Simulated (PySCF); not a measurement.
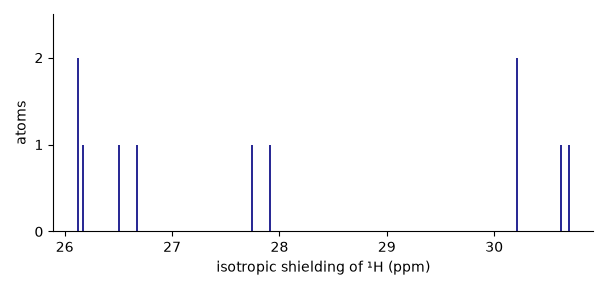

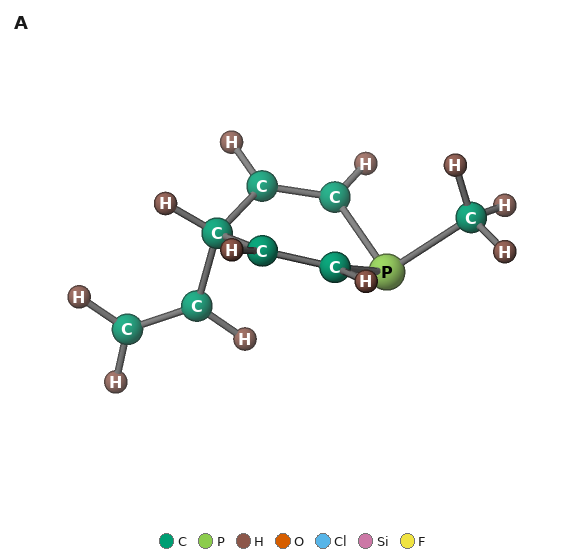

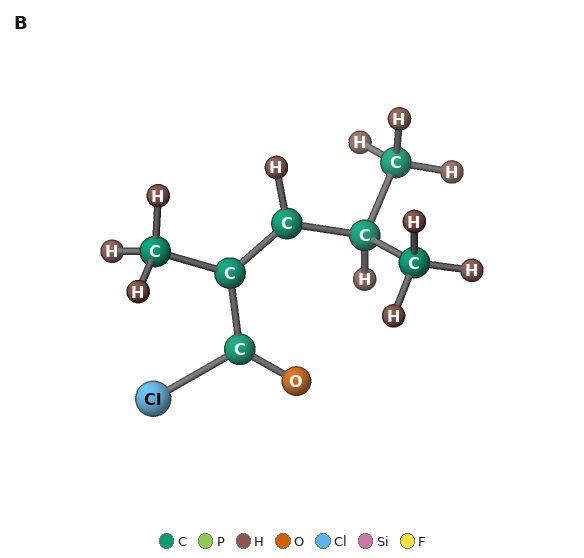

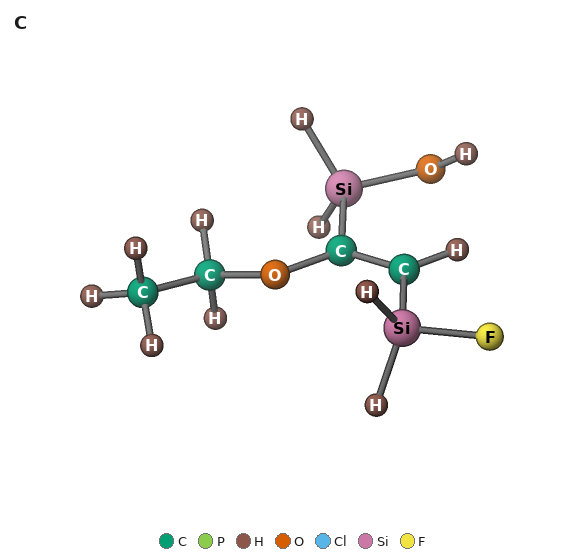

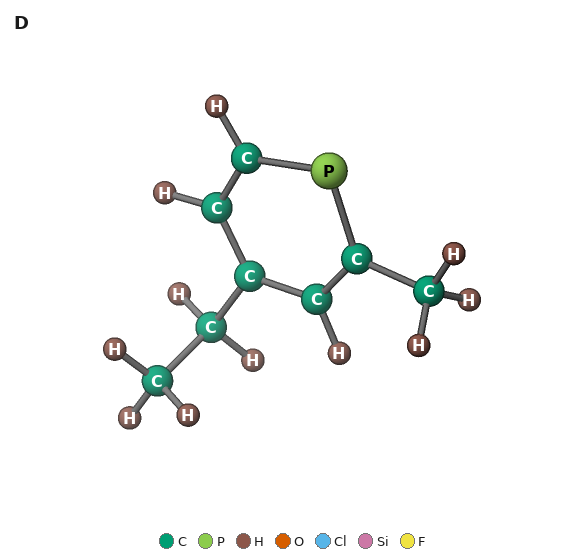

The sticks are computed shieldings of one of the molecules, for one fixed geometry (GFN2-xTB) with near-equal lines merged to their mean. Low shielding means a high chemical shift. Method: GIAO PBE0/pcSseg-1 NMR shielding, non-relativistic, gas phase (PySCF 2.14.0).

> Match the spectrum to a structure.

C, `CCO/C(=C\[SiH2]F)[SiH2]O`. Its 11 H atoms give lines at 26.12 (2 atoms), 26.17, 26.50, 26.67, 27.75, 27.91, 30.21 (2 atoms), 30.63, 30.69 ppm.

The geometry is semi-empirical. Around P, Si such bond lengths and angles can be off by a tenth of an ångström or more and by several degrees, and values that hang on the shape move with them.

Timing: 4 timed runs behind this (PBE0/pcSseg-1 NMR shielding; inputs of 20 atoms) needed 41 to 42 s of wall time each, on one thread of various Arm Neoverse and Intel Xeon processors. The hosts were shared with other jobs, which can slow a run.
